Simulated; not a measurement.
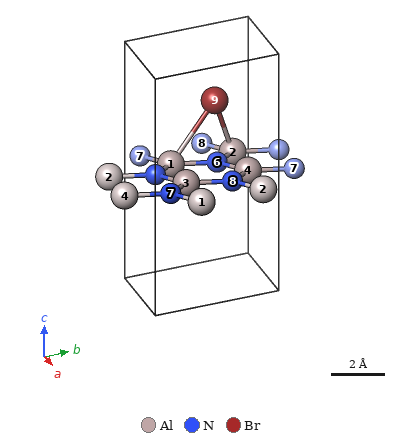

**Figure 1.** The input geometry (ball-and-stick view of the cell of the calculation, with the vacuum cut short, seen slightly off an axis; neighbours outside the cell are drawn fainter; atoms are numbered from 1 in the order of the input). An atom can appear more than once, as a periodic image.

# Geometry relaxation, with input and output: Al$_{4}$BrN$_{4}$ (part 1 of 2)

System: Al$_{4}$BrN$_{4}$ (slab, 9 atoms in the cell).
Method: DFT PBE+D3(BJ), scalar-relativistic, plane waves, PAW, PAW set soft_1, spin-polarised.

The input holds or restrains some coordinates. Forces given for the steps count only the free coordinates. Figures and captions count atoms from 1; the log counts them from 0 in places.

## Input file
```yaml
crystal:
  lattice:
    - [6.2421699915, 1.0e-10, 0.0]
    - [-3.1210849958, 5.4058777873, 0.0]
    - [0.0, 0.0, 15.5]
  atoms:
    - { symbol: Al, position: [0.1666666667, 0.3333333333, 0.2580645161] }
    - { symbol: Al, position: [0.1666666667, 0.8333333333, 0.2580645161] }
    - { symbol: Al, position: [0.6666666667, 0.3333333333, 0.2580645161] }
    - { symbol: Al, position: [0.6666666667, 0.8333333333, 0.2580645161] }
    - { symbol: "N", position: [0.3333333333, 0.1666666667, 0.2580645161] }
    - { symbol: "N", position: [0.3333333333, 0.6666666667, 0.2580645161] }
    - { symbol: "N", position: [0.8333333333, 0.1666666667, 0.2580645161] }
    - { symbol: "N", position: [0.8333333333, 0.6666666667, 0.2580645161] }
    - { symbol: Br, position: [0.25, 0.6666666667, 0.4069166805], spin: 1.0 }
basis:
  ecutwfc: 420
kpoints:
  mp_grid: { grid: [6, 6, 1] }
hamiltonian:
  xc: pbe
  pseudopotentials: { kind: paw, paw: { folder: soft_1 } }
  dispersion: d3bj
scf:
  occupations: { method: gaussian, width: 0.05 }
output:
  forces: true
  eigenvalues: true
  populations: true
  write_density: true
  write_potential: true
  elf: true
  volumetric_format: npy
magnetization:
  spin_polarized: true
relax:
  adjacent_minimum: "off"
  f_tol: 0.025
  max_steps: 16
  constraints: [{ sites: [0, 1, 2, 3, 4, 5, 6, 7] }, { sites: [8], fix: xy }]
efield:
  axis: 3
  dipole_correction: true
  ramp_width: 0.04
```

Hardware: 1 thread of Intel Xeon (Sapphire Rapids), 32 GiB of memory available, shared host.

Launch command:
```bash
dft run input.yaml --threads 1 --pin off --max-ram 3072MiB --backend cpu --events-out ev --progress --plain --runs-dir out
```

## Output
```
Engine: dft, x86_64-unknown-linux-gnu
Pseudopotentials: kind: paw
Pseudopotential: Al, paw, valence charge 3, recommended cutoff 420 eV (normal), [file]
Pseudopotential: N, paw, valence charge 5, recommended cutoff 420 eV (normal), [file]
Pseudopotential: Br, paw, valence charge 7, recommended cutoff 420 eV (normal), [file]
Functional definition: PBE
  parameter kappa = 0.804
  parameter beta = 0.06672455060314922
  exchange = pbe_x(kappa = kappa, mu = beta*pi^2/3)
  correlation = pbe_c(beta = beta)
Crystal: 9 atoms, lattice volume = 523.038 Å³
Basis set: ecut = 420 eV, 10251 PW (Γ), exchange–correlation on 90×90×216 points (8 copies of the dense FFT grid, shifted against one another)
Bands: 29, of which v1, the nominal top of the filled ones, is band 20 counted from 1 (19 counted from 0)
Symmetry: 1 space group operations
k-points: 20 of 36 (time reversal used)
Non-local potential: Al, projectors of the file, l = 0: 2, l = 1: 2, l = 2: 1
Non-local potential: N, projectors of the file, l = 0: 2, l = 1: 2, l = 2: 1
Non-local potential: Br, projectors of the file, l = 0: 2, l = 1: 2, l = 2: 2
PAW form: soft (Blöchl's): semilocal exchange-correlation on the pseudo side does not see the compensation charge
PAW one-centre angular grid: Al, 110 points (default); XC on 64 Gauss nodes
PAW one-centre angular grid: N, 110 points (default); XC on 64 Gauss nodes
PAW one-centre angular grid: Br, 110 points (default); XC on 64 Gauss nodes
Initial density: superposition of atomic densities (neutral atoms: chi_scale 0, normalization atom)
Starting moments: Σ|m| = 1 μB on 1 of 9 sites
Initial wavefunctions: pseudopotential atomic-orbital guess
Functional: x = pbe(κ = 0.804, μ = 0.2195149727645171), c = pbe(β = 0.06672455060314922)
SCF iter   1: F=—  HF=-6491.467076 eV  |F-HF|=—  |Δ(HF+E_count)|=         —  Δρ=4.33e-2 (↑4.33e-2 ↓4.19e-2)  dr2=5.22e1  dr2_m=1.41e-1  M=1.000 μB ∫|m|=1.038 μB  β_m=0.30  ethr=3.10e-3  p=-0.000 e·Å  D=-1.34e-7 V/Å  ΔV_dip=0.00 eV  dr2_dipole=3.76e-2  V_vac-E_F(+/−)=7.53/7.53 eV  ⟨swp⟩=9.4  Hψ=7117  notcnv=0  defer=6
efield: sawtooth ramp at fractional position 0.8125 (placed from the atoms, in the widest stretch of the axis that holds none; the zero of the levels goes with the place), width 0.0400; the density the first Hamiltonian is built on has a dipole p = -0.000 e·Å; the dipole correction subtracts the counter field D = -1.34e-7 V/Å, which shifts the + side's vacuum level by +0.00 eV against the − side's; the planar-averaged density in the ramp window peaks in size at 1.9e-6 e/Å³
preconditioner: auto → Resta (q_TF=auto, 1.770 Å⁻¹)  ε∞=1.7  [insulator: Δε(μ)=0.476 eV  Ē_g=10.677 eV  σ=0.050 eV  W_gap=1.00  n_scr=50 (ndim 8)  ℏωp=9.0 eV  f_vac=0.608  D(μ)=0.00/eV (n_scr^D=0)  ε∞_Penn≈1.7  vacuum switching on, ρ_ref=8.3e-3 e/Å³]
spin=Collinear: Resta preconditioning applied to the charge; magnetization (m = ρ↑ − ρ↓) channel mixes plain (no charge-response kernel on spin).
SCF iter   2: F=—  HF=-6477.828155 eV  |F-HF|=—  |Δ(HF+E_count)|=    1.36e1  Δρ=1.50e-2 (↑1.33e-2 ↓1.50e-2)  dr2=4.73e0  dr2_m=1.68e-1  M=1.000 μB ∫|m|=1.034 μB  β_m=0.30  ethr=3.10e-3  p=0.079 e·Å  D=2.72e-2 V/Å  ΔV_dip=-0.42 eV  dr2_dipole=8.15e-2  V_vac-E_F(+/−)=6.00/6.42 eV  ⟨swp⟩=3.9  Hψ=3423  notcnv=0  defer=87  κ⁻¹=1.0e0(r=1)
SCF iter   3: F=—  HF=-6476.774013 eV  |F-HF|=—  |Δ(HF+E_count)|=    1.05e0  Δρ=1.04e-2 (↑8.82e-3 ↓1.04e-2)  dr2=1.01e0  dr2_m=8.63e-2  M=1.000 μB ∫|m|=1.035 μB  β_m=0.30  ethr=3.10e-3  p=-0.099 e·Å  D=-3.43e-2 V/Å  ΔV_dip=0.53 eV  dr2_dipole=9.20e-3  V_vac-E_F(+/−)=5.80/5.27 eV  ⟨swp⟩=3.1  Hψ=2576  notcnv=0  defer=102  κ⁻¹=2.6e-2(r=2)
SCF iter   4: F=—  HF=-6476.607022 eV  |F-HF|=—  |Δ(HF+E_count)|=   1.67e-1  Δρ=6.04e-3 (↑4.86e-3 ↓6.04e-3)  dr2=2.73e-1  dr2_m=4.74e-2  M=1.000 μB ∫|m|=1.039 μB  β_m=0.30  ethr=2.59e-3  p=-0.184 e·Å  D=-6.37e-2 V/Å  ΔV_dip=0.99 eV  dr2_dipole=6.22e-4  V_vac-E_F(+/−)=5.66/4.68 eV  ⟨swp⟩=2.6  Hψ=1744  notcnv=0  defer=98  κ⁻¹=4.6e-3(r=3)
SCF iter   5: F=—  HF=-6476.585074 eV  |F-HF|=—  |Δ(HF+E_count)|=   2.19e-2  Δρ=2.57e-3 (↑2.53e-3 ↓2.57e-3)  dr2=7.99e-3  dr2_m=2.90e-2  M=1.000 μB ∫|m|=1.044 μB  β_m=0.30  ethr=7.01e-4  p=-0.247 e·Å  D=-8.54e-2 V/Å  ΔV_dip=1.32 eV  dr2_dipole=1.07e-4  V_vac-E_F(+/−)=5.55/4.23 eV  ⟨swp⟩=4.9  Hψ=2311  notcnv=0  defer=100  κ⁻¹=2.7e-4(r=4)
SCF iter   6: F=—  HF=-6476.600870 eV  |F-HF|=—  |Δ(HF+E_count)|=   1.58e-2  Δρ=1.98e-3 (↑1.98e-3 ↓1.97e-3)  dr2=1.78e-3  dr2_m=1.82e-2  M=1.000 μB ∫|m|=1.049 μB  β_m=1.20  ethr=2.05e-5  p=-0.245 e·Å  D=-8.46e-2 V/Å  ΔV_dip=1.31 eV  dr2_dipole=1.46e-4  V_vac-E_F(+/−)=5.54/4.23 eV  ⟨swp⟩=2.3  Hψ=2248  notcnv=0  defer=99
Mixer restart at iter 6: flushing history
spin-set hold released at iteration 6 (site moments contracting): the magnetisation degrees of freedom join the quasi-Newton model from the next iteration; the mixer history was flushed
SCF iter   7: F=—  HF=-6476.616396 eV  |F-HF|=—  |Δ(HF+E_count)|=   1.55e-2  Δρ=4.54e-4 (↑2.80e-4 ↓4.54e-4)  dr2=3.18e-3  dr2_m=1.85e-4  M=1.000 μB ∫|m|=1.067 μB  β_m=0.32  ethr=4.56e-6  p=-0.250 e·Å  D=-8.66e-2 V/Å  ΔV_dip=1.34 eV  dr2_dipole=4.52e-4  V_vac-E_F(+/−)=5.55/4.20 eV  ⟨swp⟩=3.0  Hψ=2177  notcnv=0  defer=98
density mixer auto → msr1: gapped (density of states about μ 0.24 of a free-electron gas's, 50 screened modes)
SCF iter   8: F=—  HF=-6476.617693 eV  |F-HF|=—  |Δ(HF+E_count)|=   1.30e-3  Δρ=2.47e-4 (↑2.47e-4 ↓2.16e-4)  dr2=6.28e-4  dr2_m=5.90e-5  M=1.000 μB ∫|m|=1.068 μB  β_m=0.44  ethr=4.56e-6  p=-0.261 e·Å  D=-9.04e-2 V/Å  ΔV_dip=1.40 eV  dr2_dipole=4.06e-6  V_vac-E_F(+/−)=5.58/4.18 eV  ⟨swp⟩=2.5  Hψ=1925  notcnv=0  defer=95
SCF iter   9: F=—  HF=-6476.618955 eV  |F-HF|=—  |Δ(HF+E_count)|=   1.26e-3  Δρ=1.41e-4 (↑1.03e-4 ↓1.41e-4)  dr2=2.59e-4  dr2_m=2.03e-5  M=1.000 μB ∫|m|=1.069 μB  β_m=0.53  ethr=1.61e-6  p=-0.262 e·Å  D=-9.08e-2 V/Å  ΔV_dip=1.41 eV  dr2_dipole=2.08e-5  V_vac-E_F(+/−)=5.58/4.17 eV  ⟨swp⟩=2.5  Hψ=1839  notcnv=0  defer=96
SCF iter  10: F=—  HF=-6476.619427 eV  |F-HF|=—  |Δ(HF+E_count)|=   4.72e-4  Δρ=4.34e-5 (↑4.34e-5 ↓2.63e-5)  dr2=1.34e-5  dr2_m=3.12e-6  M=1.000 μB ∫|m|=1.070 μB  β_m=0.53  ethr=6.64e-7  p=-0.266 e·Å  D=-9.19e-2 V/Å  ΔV_dip=1.43 eV  dr2_dipole=3.76e-7  V_vac-E_F(+/−)=5.59/4.16 eV  ⟨swp⟩=2.0  Hψ=1860  notcnv=0  defer=95
iter 11 did not close the SCF: its close was put off for a magnetic moment that had not settled (scf_convergence_deferred on its scf_iter line)
SCF iter  11: F=-6476.619434 eV  HF=-6476.619432 eV  |F-HF|=1.24e-6  |Δ(HF+E_count)|=   5.81e-6  Δρ=2.01e-5 (↑1.44e-5 ↓2.01e-5)  dr2=2.01e-6  dr2_m=1.02e-6  M=1.000 μB ∫|m|=1.070 μB  β_m=0.67  ethr=3.44e-8  p=-0.266 e·Å  D=-9.22e-2 V/Å  ΔV_dip=1.43 eV  dr2_dipole=6.20e-9  V_vac-E_F(+/−)=5.58/4.16 eV  ⟨swp⟩=26.6  Hψ=13632  notcnv=0
SCF iter  12: F=-6476.619434 eV  HF=-6476.619434 eV  |F-HF|=3.74e-7  |Δ(HF+E_count)|=   2.16e-6  Δρ=7.83e-6 (↑5.96e-6 ↓7.83e-6)  dr2=6.10e-7  dr2_m=8.22e-8  M=1.000 μB ∫|m|=1.070 μB  ethr=5.15e-9  p=-0.266 e·Å  D=-9.22e-2 V/Å  ΔV_dip=1.43 eV  dr2_dipole=3.10e-9  V_vac-E_F(+/−)=5.58/4.16 eV  ⟨swp⟩=11.9  Hψ=9304  notcnv=0
SCF 1 converged in 12 iterations: F = -6476.619434 eV  dr2 = 6.10e-7
  greatest PAW one-centre occupation: 0.927 electrons in one spin orbital (limit 2), on the Br atom at site 8 (counted from 0), in its partial waves of l = 0
relax step   1: F+E_penalty+E_count = -6476.61943412 eV  Δ(F+E_penalty+E_count) = +0.000e0 eV  max|allowed force component| = 1.367e0 eV/Å  Δτ_max = 0.0000 Å  (12 SCF iters, dr2 threshold 1.56e-5 eV, accepted)
Initial density: handed on by an earlier stage of this run
Starting moments: Σ|m| = 1 μB on 1 of 9 sites; this step starts from the density that it was given
Initial wavefunctions: those handed on with the density
iter 1 solved again at ethr=1.28e-4 eV; its pass at ethr=3.10e-3 eV (dr2=4.98e-2 eV) is discarded
SCF iter   1: F=—  HF=-6476.744233 eV  |F-HF|=—  |Δ(HF+E_count)|=         —  Δρ=2.90e-3 (↑1.12e-3 ↓2.90e-3)  dr2=4.92e-2  dr2_m=1.27e-2  M=1.000 μB ∫|m|=1.073 μB  β_m=1.20  ethr=1.28e-4  p=-0.266 e·Å  D=-9.22e-2 V/Å  ΔV_dip=1.43 eV  dr2_dipole=5.24e-3  V_vac-E_F(+/−)=6.07/4.65 eV  ⟨swp⟩=1.3  Hψ=4894  notcnv=0  defer=91
efield: sawtooth ramp at fractional position 0.8125 (handed on by an earlier solve), width 0.0400; the density the first Hamiltonian is built on has a dipole p = -0.266 e·Å; the dipole correction subtracts the counter field D = -9.22e-2 V/Å, which shifts the + side's vacuum level by +1.43 eV against the − side's; the planar-averaged density in the ramp window peaks in size at 2.7e-6 e/Å³
preconditioner: auto → Resta (q_TF=auto, 1.770 Å⁻¹)  ε∞=1.9  [insulator: Δε(μ)=0.861 eV  Ē_g=10.558 eV  σ=0.050 eV  W_gap=1.00  n_scr=50 (ndim 8)  ℏωp=10.1 eV  f_vac=0.643  D(μ)=0.00/eV (n_scr^D=0)  ε∞_Penn≈1.9  vacuum switching on, ρ_ref=8.1e-3 e/Å³]
spin=Collinear: Resta preconditioning applied to the charge; magnetization (m = ρ↑ − ρ↓) channel mixes plain (no charge-response kernel on spin).
SCF iter   2: F=—  HF=-6476.751623 eV  |F-HF|=—  |Δ(HF+E_count)|=   7.39e-3  Δρ=1.02e-3 (↑9.51e-4 ↓1.02e-3)  dr2=1.35e-2  dr2_m=2.76e-4  M=1.000 μB ∫|m|=1.075 μB  β_m=1.20  ethr=1.26e-4  p=-0.298 e·Å  D=-1.03e-1 V/Å  ΔV_dip=1.60 eV  dr2_dipole=1.88e-4  V_vac-E_F(+/−)=6.17/4.57 eV  ⟨swp⟩=2.5  Hψ=2038  notcnv=0  defer=91  κ⁻¹=1.0e0(r=1)
density mixer auto → broyden: gapped, with many states about μ (density of states about μ 0.37 of a free-electron gas's, 50 screened modes)
SCF iter   3: F=—  HF=-6476.749664 eV  |F-HF|=—  |Δ(HF+E_count)|=   1.96e-3  Δρ=6.27e-4 (↑5.83e-4 ↓6.27e-4)  dr2=4.96e-3  dr2_m=1.43e-5  M=1.000 μB ∫|m|=1.075 μB  β_m=1.20  ethr=3.46e-5  p=-0.306 e·Å  D=-1.06e-1 V/Å  ΔV_dip=1.64 eV  dr2_dipole=6.00e-6  V_vac-E_F(+/−)=6.19/4.55 eV  ⟨swp⟩=1.6  Hψ=1305  notcnv=0  defer=91  κ⁻¹=6.8e-2(r=2)
SCF iter   4: F=—  HF=-6476.748814 eV  |F-HF|=—  |Δ(HF+E_count)|=   8.49e-4  Δρ=2.60e-4 (↑2.60e-4 ↓2.55e-4)  dr2=9.03e-4  dr2_m=3.62e-5  M=1.000 μB ∫|m|=1.075 μB  β_m=1.20  ethr=1.27e-5  p=-0.304 e·Å  D=-1.05e-1 V/Å  ΔV_dip=1.63 eV  dr2_dipole=1.81e-5  V_vac-E_F(+/−)=6.18/4.56 eV  ⟨swp⟩=2.2  Hψ=1677  notcnv=0  defer=91  κ⁻¹=2.4e-2(r=3)
SCF iter   5: F=—  HF=-6476.748775 eV  |F-HF|=—  |Δ(HF+E_count)|=   3.95e-5  Δρ=1.10e-4 (↑9.63e-5 ↓1.10e-4)  dr2=1.79e-4  dr2_m=1.72e-6  M=1.000 μB ∫|m|=1.075 μB  β_m=1.20  ethr=2.32e-6  p=-0.306 e·Å  D=-1.06e-1 V/Å  ΔV_dip=1.64 eV  dr2_dipole=5.81e-7  V_vac-E_F(+/−)=6.19/4.55 eV  ⟨swp⟩=2.1  Hψ=1789  notcnv=0  defer=91  κ⁻¹=5.7e-3(r=4)
SCF iter   6: F=-6476.748780 eV  HF=-6476.748781 eV  |F-HF|=1.36e-6  |Δ(HF+E_count)|=   6.57e-6  Δρ=4.11e-5 (↑4.11e-5 ↓4.02e-5)  dr2=3.06e-5  dr2_m=6.63e-7  M=1.000 μB ∫|m|=1.075 μB  ethr=2.56e-7  p=-0.307 e·Å  D=-1.06e-1 V/Å  ΔV_dip=1.64 eV  dr2_dipole=3.11e-7  V_vac-E_F(+/−)=6.19/4.55 eV  ⟨swp⟩=23.0  Hψ=12416  notcnv=0
SCF 2 converged in 6 iterations: F = -6476.748780 eV  dr2 = 3.06e-5
  greatest PAW one-centre occupation: 0.925 electrons in one spin orbital (limit 2), on the Br atom at site 8 (counted from 0), in its partial waves of l = 0
relax step   2: F+E_penalty+E_count = -6476.74878014 eV  Δ(F+E_penalty+E_count) = -1.293e-1 eV  max|allowed force component| = 8.928e-2 eV/Å  Δτ_max = 0.1950 Å  (6 SCF iters, dr2 threshold 1.00e-4 eV, accepted)
SCF iter   1: F=—  HF=-6476.749604 eV  |F-HF|=—  |Δ(HF+E_count)|=         —  Δρ=3.13e-4 (↑1.24e-4 ↓3.13e-4)  dr2=5.06e-4  dr2_m=1.40e-4  M=1.000 μB ∫|m|=1.076 μB  β_m=1.20  ethr=1.27e-5  p=-0.307 e·Å  D=-1.06e-1 V/Å  ΔV_dip=1.64 eV  dr2_dipole=3.65e-5  V_vac-E_F(+/−)=6.23/4.59 eV  ⟨swp⟩=2.0  Hψ=2863  notcnv=0  defer=75
efield: sawtooth ramp at fractional position 0.8125 (handed on by an earlier solve), width 0.0400; the density the first Hamiltonian is built on has a dipole p = -0.307 e·Å; the dipole correction subtracts the counter field D = -1.06e-1 V/Å, which shifts the + side's vacuum level by +1.64 eV against the − side's; the planar-averaged density in the ramp window peaks in size at 2.6e-6 e/Å³
preconditioner: auto → Resta (q_TF=auto, 1.770 Å⁻¹)  ε∞=1.9  [insulator: Δε(μ)=0.886 eV  Ē_g=10.546 eV  σ=0.050 eV  W_gap=1.00  n_scr=50 (ndim 8)  ℏωp=10.1 eV  f_vac=0.642  D(μ)=0.00/eV (n_scr^D=0)  ε∞_Penn≈1.9  vacuum switching on, ρ_ref=8.1e-3 e/Å³]
spin=Collinear: Resta preconditioning applied to the charge; magnetization (m = ρ↑ − ρ↓) channel mixes plain (no charge-response kernel on spin).
SCF iter   2: F=—  HF=-6476.749726 eV  |F-HF|=—  |Δ(HF+E_count)|=   1.22e-4  Δρ=1.14e-4 (↑1.13e-4 ↓1.14e-4)  dr2=1.84e-4  dr2_m=2.63e-6  M=1.000 μB ∫|m|=1.076 μB  β_m=1.20  ethr=1.30e-6  p=-0.309 e·Å  D=-1.07e-1 V/Å  ΔV_dip=1.66 eV  dr2_dipole=1.61e-6  V_vac-E_F(+/−)=6.24/4.58 eV  ⟨swp⟩=2.0  Hψ=2095  notcnv=0  defer=74  κ⁻¹=1.0e0(r=1)
density mixer auto → broyden: gapped, with many states about μ (density of states about μ 0.39 of a free-electron gas's, 50 screened modes)
SCF iter   3: F=—  HF=-6476.749708 eV  |F-HF|=—  |Δ(HF+E_count)|=   1.75e-5  Δρ=6.96e-5 (↑6.53e-5 ↓6.96e-5)  dr2=6.62e-5  dr2_m=1.75e-7  M=1.000 μB ∫|m|=1.076 μB  β_m=1.20  ethr=4.72e-7  p=-0.310 e·Å  D=-1.07e-1 V/Å  ΔV_dip=1.66 eV  dr2_dipole=4.40e-8  V_vac-E_F(+/−)=6.24/4.58 eV  ⟨swp⟩=1.5  Hψ=1200  notcnv=0  defer=74  κ⁻¹=1.0e-1(r=2)
SCF iter   4: F=—  HF=-6476.749702 eV  |F-HF|=—  |Δ(HF+E_count)|=   6.28e-6  Δρ=2.78e-5 (↑2.54e-5 ↓2.78e-5)  dr2=1.10e-5  dr2_m=4.26e-7  M=1.000 μB ∫|m|=1.076 μB  β_m=1.20  ethr=1.70e-7  p=-0.310 e·Å  D=-1.07e-1 V/Å  ΔV_dip=1.66 eV  dr2_dipole=1.75e-7  V_vac-E_F(+/−)=6.24/4.58 eV  ⟨swp⟩=2.5  Hψ=1594  notcnv=0  defer=74  κ⁻¹=3.3e-2(r=3)
SCF iter   5: F=—  HF=-6476.749703 eV  |F-HF|=—  |Δ(HF+E_count)|=   8.92e-7  Δρ=1.19e-5 (↑1.07e-5 ↓1.19e-5)  dr2=2.61e-6  dr2_m=1.59e-8  M=1.000 μB ∫|m|=1.076 μB  β_m=1.20  ethr=2.81e-8  p=-0.310 e·Å  D=-1.07e-1 V/Å  ΔV_dip=1.66 eV  dr2_dipole=1.26e-8  V_vac-E_F(+/−)=6.24/4.58 eV  ⟨swp⟩=1.7  Hψ=1529  notcnv=0  defer=74  κ⁻¹=8.6e-3(r=4)
SCF iter   6: F=—  HF=-6476.749703 eV  |F-HF|=—  |Δ(HF+E_count)|=   4.82e-7  Δρ=4.72e-6 (↑4.30e-6 ↓4.72e-6)  dr2=4.14e-7  dr2_m=1.27e-8  M=1.000 μB ∫|m|=1.076 μB  β_m=1.20  ethr=6.68e-9  p=-0.310 e·Å  D=-1.07e-1 V/Å  ΔV_dip=1.66 eV  dr2_dipole=9.81e-9  V_vac-E_F(+/−)=6.24/4.58 eV  ⟨swp⟩=2.1  Hψ=1604  notcnv=0  defer=74  κ⁻¹=8.8e-4(r=5)
iter 7 did not close the SCF: its close was put off for a magnetic moment that had not settled (scf_convergence_deferred on its scf_iter line)
SCF iter   7: F=-6476.749704 eV  HF=-6476.749704 eV  |F-HF|=2.59e-8  |Δ(HF+E_count)|=   9.90e-8  Δρ=2.24e-6 (↑2.24e-6 ↓1.95e-6)  dr2=5.52e-8  dr2_m=1.65e-9  M=1.000 μB ∫|m|=1.076 μB  β_m=1.20  ethr=2.56e-10  p=-0.310 e·Å  D=-1.07e-1 V/Å  ΔV_dip=1.66 eV  dr2_dipole=2.00e-9  V_vac-E_F(+/−)=6.24/4.58 eV  ⟨swp⟩=16.8  Hψ=9222  notcnv=0  κ⁻¹=2.3e-4(r=6)
SCF iter   8: F=-6476.749704 eV  HF=-6476.749704 eV  |F-HF|=9.07e-9  |Δ(HF+E_count)|=   2.28e-8  Δρ=1.30e-6 (↑1.17e-6 ↓1.30e-6)  dr2=2.04e-8  dr2_m=1.14e-10  M=1.000 μB ∫|m|=1.076 μB  ethr=1.42e-10  p=-0.310 e·Å  D=-1.07e-1 V/Å  ΔV_dip=1.66 eV  dr2_dipole=5.91e-10  V_vac-E_F(+/−)=6.24/4.58 eV  ⟨swp⟩=8.0  Hψ=7372  notcnv=0
SCF 3 converged in 8 iterations: F = -6476.749704 eV  dr2 = 2.04e-8
relax step   3: F+E_penalty+E_count = -6476.74970354 eV  Δ(F+E_penalty+E_count) = -9.234e-4 eV  max|allowed force component| = 3.202e-3 eV/Å  Δτ_max = 0.0196 Å  (8 SCF iters, accepted)
```

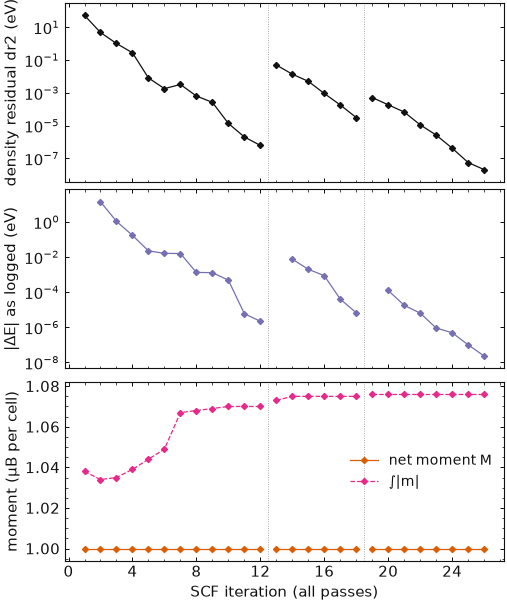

**Figure 2.** Convergence of the self-consistent field: density residual dr2, size of the energy change and magnetic moment against the SCF iteration. The dotted lines part the SCF passes of the relaxation: geometry steps, rejected trials and re-solves on a re-selected basis. The passes take 12, 6 and 8 iterations. The net moment stays at 1.0 μB per cell.

Time and hardware: the PBE+D3(BJ) relaxation behind this (9 atoms in its input) took 2.4 min on one thread of Intel Xeon Platinum 8488C (Sapphire Rapids). The machine was shared, so the time is rough. The program was a development build.
